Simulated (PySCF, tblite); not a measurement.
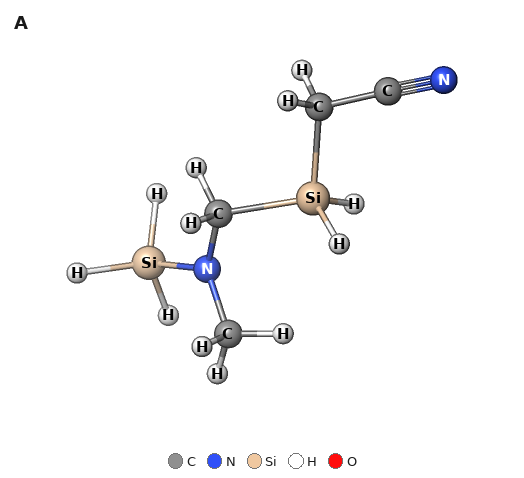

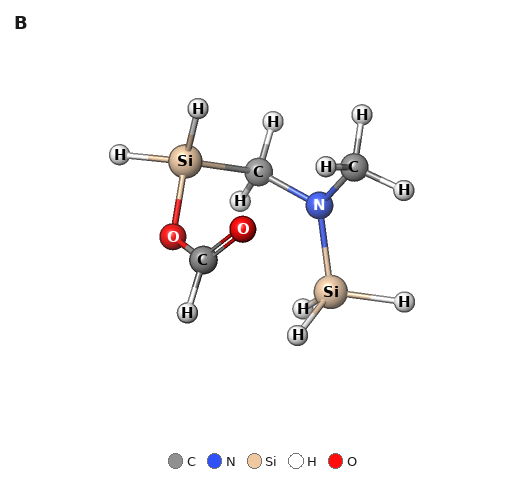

Two related species, optimised with GFN2-xTB; properties computed with PySCF 2.14.0. Both: charge 0, singlet.

**What are A and B?**

A is C4H12N2Si2 (CN([SiH3])C[SiH2]CC#N), B is C3H11NO2Si2 (CN([SiH3])C[SiH2]OC=O).

Compare them. With PBE0/pcSseg-1: dipole moment (D), HOMO–LUMO gap (eV), HOMO energy (Kohn–Sham orbital) (eV).

```json
{"quantity": "dipole moment (D)", "A": "4.48", "B": "1.74"}
{"quantity": "HOMO–LUMO gap (eV)", "A": "6.57", "B": "6.12"}
{"quantity": "HOMO energy (Kohn–Sham orbital) (eV)", "A": "−6.50", "B": "−6.25"}
```

Each is one conformer, and GFN2-xTB frequency runs at these geometries show minima.

The geometry is semi-empirical. Around Si such bond lengths and angles can be off by a tenth of an ångström or more and by several degrees, and values that hang on the shape move with them.
